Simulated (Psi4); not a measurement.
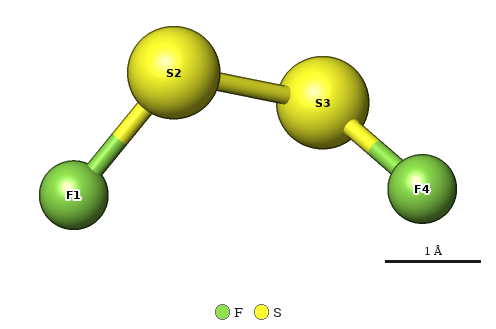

Fig. 1: The structure (ball-and-stick view, seen at a tilt; atoms are numbered from 1 in the order of the input).

# Excited-state calculation, with input and output: S2F2

- system: S2F2 (Difluorodisulfane)
- method: TDDFT (B3PW91)/heavy-aug-cc-pVDZ, RKS (Psi4 1.11)

The run did not end well. The geometry comes from this level: GFN2-xTB (4 decimals).

### The program's output
```
Psi4 1.11 release

   => Loading Basis Set <=

    Name: HEAVY-AUG-CC-PVDZ
    Role: ORBITAL
    Keyword: BASIS

         ---------------------------------------------------------
                                   SCF
                              RKS Reference
                        1 Threads,   1525 MiB Core
         ---------------------------------------------------------

  ==> Geometry <==

    Molecular point group: c1
    Full point group: C1

    Geometry (in Angstrom), charge = 0, multiplicity = 1:

       Center              X                  Y                   Z               Mass
    ------------   -----------------  -----------------  -----------------  -----------------
         F           -1.883201742163    -0.285587784316    -0.520786601369    18.998403162730
         S           -0.535101742163     0.741612215684    -0.516586601369    31.972071174400
         S            0.979698257837    -0.367387784316    -0.110686601369    31.972071174400
         F            1.134998257837    -0.344187784316     1.576413398631    18.998403162730

  Running in c1 symmetry.

  Rotational constants: A =      0.34393  B =      0.08999  C =      0.08386 [cm^-1]
  Rotational constants: A =  10310.87421  B =   2697.91157  C =   2513.98702 [MHz]
  Nuclear repulsion =  224.833909013296534

  Charge       = 0
  Multiplicity = 1
  Electrons    = 50
  Nalpha       = 25
  Nbeta        = 25

  ==> Algorithm <==

  SCF Algorithm Type is MEM_DF.
  DIIS disabled.
  MOM disabled.
  Fractional occupation disabled.
  Guess Type is CORE.
  Energy threshold   = 1.00e-06
  Density threshold  = 1.00e-06
  Integral threshold = 1.00e-12

  ==> Primary Basis <==

  Basis Set: HEAVY-AUG-CC-PVDZ
    Blend: HEAVY-AUG-CC-PVDZ
    Number of shells: 40
    Number of basis functions: 100
    Number of Cartesian functions: 108
    Spherical Harmonics?: true
    Max angular momentum: 2

  ==> DFT Potential <==

   => LibXC <=

    Version 7.1.2

   => Composite Functional: B3PW91 <=

    B3PW91 Hyb-GGA Exchange-Correlation Functional

    Deriv               =              1
    GGA                 =           TRUE
    Meta                =          FALSE

    Exchange Hybrid     =           TRUE
    MP2 Hybrid          =          FALSE

   => Exchange Functionals <=

    0.0800   Slater exchange
    0.7200         Becke 88

   => Exact (HF) Exchange <=

    0.2000               HF

   => Correlation Functionals <=

   => LibXC Density Thresholds  <==

    XC_HYB_GGA_XC_B3PW91:  1.00E-15

   => Molecular Quadrature <=

    Radial Scheme          =       TREUTLER
    Pruning Scheme         =           NONE
    Nuclear Scheme         =       TREUTLER

    Blocking Scheme        =         OCTREE
    BS radius alpha        =              1
    Pruning alpha          =              1
    Radial Points          =             75
    Spherical Points       =            302
    Total Points           =          88112
    Total Blocks           =            707
    Max Points             =            256
    Max Functions          =            100
    Weights Tolerance      =       1.00E-15

   => Loading Basis Set <=

    Name: (HEAVY-AUG-CC-PVDZ AUX)
    Role: JKFIT
    Keyword: DF_BASIS_SCF

  ==> Integral Setup <==

  DFHelper Memory: AOs need 0.034 GiB; user supplied 0.897 GiB.
  SCF_SUBTYPE=INCORE selected. In-core MEM_DF algorithm will be used.
  Using in-core AOs.

  ==> MemDFJK: Density-Fitted J/K Matrices <==

    J tasked:                   Yes
    K tasked:                   Yes
    wK tasked:                   No
    Memory [MiB]:               918
    Algorithm:                 Core
    Schwarz Cutoff:           1E-12
    Mask sparsity (%):       2.0000
    Fitting Condition:        1E-10

   => Auxiliary Basis Set <=

  Basis Set: (HEAVY-AUG-CC-PVDZ AUX)
    Blend: HEAVY-AUG-CC-PVDZ-JKFIT
    Number of shells: 136
    Number of basis functions: 428
    Number of Cartesian functions: 502
    Spherical Harmonics?: true
    Max angular momentum: 3

  Cached 100.0% of DFT collocation blocks in 0.220 [GiB].

  Minimum eigenvalue in the overlap matrix is 1.0265930187E-03.
  Reciprocal condition number of the overlap matrix is 1.8315619839E-04.
    Using symmetric orthogonalization.

  ==> Pre-Iterations <==

  SCF Guess: Core (One-Electron) Hamiltonian.

   -------------------------------------------------------
    Irrep   Nso     Nmo     Nalpha   Nbeta   Ndocc  Nsocc
   -------------------------------------------------------
     A        100     100      25      25      25       0
   -------------------------------------------------------
    Total     100     100      25      25      25       0
   -------------------------------------------------------

  ==> Iterations <==

                           Total Energy        Delta E     RMS |[F,P]|

   @DF-RKS iter   1:  -972.32079245832301   -9.72321e+02   5.34772e-02
   @DF-RKS iter   2:  -962.62869608619269    9.69210e+00   5.63967e-02
   @DF-RKS iter   3:  -954.48862683452228    8.14007e+00   5.50465e-02
   @DF-RKS iter   4:  -869.30948855425095    8.51791e+01   1.25071e-01
   @DF-RKS iter   5:  -903.75418813013380   -3.44447e+01   1.04079e-01
   @DF-RKS iter   6:  -889.81454816927555    1.39396e+01   1.18442e-01
   @DF-RKS iter   7:  -898.30769179143988   -8.49314e+00   1.11864e-01
   @DF-RKS iter   8:  -892.89681585036146    5.41088e+00   1.16316e-01
   @DF-RKS iter   9:  -896.52433462995589   -3.62752e+00   1.14029e-01
   @DF-RKS iter  10:  -893.88729450546919    2.63704e+00   1.15917e-01
[... 80 lines of further cycles ...]
   @DF-RKS iter  91:  -895.08868564540944   -2.96756e-01   1.15246e-01
   @DF-RKS iter  92:  -894.79192922134939    2.96756e-01   1.15441e-01
   @DF-RKS iter  93:  -895.08868564540785   -2.96756e-01   1.15246e-01
   @DF-RKS iter  94:  -894.79192922134928    2.96756e-01   1.15441e-01
   @DF-RKS iter  95:  -895.08868564540899   -2.96756e-01   1.15246e-01
   @DF-RKS iter  96:  -894.79192922134860    2.96756e-01   1.15441e-01
   @DF-RKS iter  97:  -895.08868564541024   -2.96756e-01   1.15246e-01
   @DF-RKS iter  98:  -894.79192922134837    2.96756e-01   1.15441e-01
   @DF-RKS iter  99:  -895.08868564540956   -2.96756e-01   1.15246e-01
   @DF-RKS iter 100:  -894.79192922135053    2.96756e-01   1.15441e-01

PsiException: Could not converge SCF iterations in 100 iterations.

  Failed to converge.
```

### Standard output
```
Traceback (most recent call last):
  [frames left out]
psi4.driver.p4util.exceptions.SCFConvergenceError: Could not converge SCF iterations in 100 iterations.
```

The run was set up as follows.

### Input (job.py)
```python
import psi4
from rdkit import Chem

psi4.set_memory('1600 MB')
psi4.set_num_threads(1)
psi4.set_output_file('f2s2.out', False)

rd = Chem.SDMolSupplier('f2s2.sdf', removeHs=False, sanitize=False)[0]
xyz = rd.GetConformer().GetPositions()
atoms = '\n'.join(f'{a.GetSymbol()} {x:.4f} {y:.4f} {z:.4f}' for a, (x, y, z) in zip(rd.GetAtoms(), xyz))
geom = psi4.geometry('0 1\n' + atoms + '\nsymmetry c1')

psi4.set_options({
    'basis': 'heavy-aug-cc-pVDZ',
    'scf_type': 'mem_df',
    'save_jk': True,
    'diis': False,
    'scf_initial_accelerator': 'none',
    'guess': 'core',
    'maxiter': 100,
})

from psi4.driver.procrouting.response.scf_response import tdscf_excitations
e, wfn = psi4.energy("B3PW91", return_wfn=True)
states = tdscf_excitations(wfn, states=6, tda=False, triplets='only')
for k, s in enumerate(states, 1):
    print(f"root {k}: {s['EXCITATION ENERGY'] * 27.211386:.4f} eV  f = {s['OSCILLATOR STRENGTH (LEN)']:.4f}  {s['SYMMETRY']}")
print(f'B3PW91 energy: {e:.10f} Eh')
```

### File f2s2.sdf
```

     RDKit          3D

  4  3  0  0  0  0  0  0  0  0999 V2000
   -1.8073   -0.2217   -0.6279 F   0  0  0  0  0  0  0  0  0  0  0  0
   -0.4592    0.8055   -0.6237 S   0  0  0  0  0  0  0  0  0  0  0  0
    1.0556   -0.3035   -0.2178 S   0  0  0  0  0  0  0  0  0  0  0  0
    1.2109   -0.2803    1.4693 F   0  0  0  0  0  0  0  0  0  0  0  0
  2  1  1  0
  3  2  1  0
  4  3  1  0
M  END
$$$$
```

Run as:
```bash
python job.py
```

### What the run reported

```json
{"quantity": "outcome", "value": "not converged"}
{"quantity": "hardware", "value": "1 thread of Intel Xeon (Granite Rapids), 16 GiB of memory available, shared host"}
{"quantity": "wall time", "value": "21 s"}
{"quantity": "peak memory", "value": "0.45 GiB"}
```

### What went wrong

Some settings of this run were drawn to be unusual or wrong (diis set to false; scf_initial_accelerator set to none; guess set to core; maxiter set to 100). The run did not converge: “psi4.driver.p4util.exceptions.SCFConvergenceError: Could not converge SCF iterations in 100 iterations.” Its last values aren't those of a finished run.
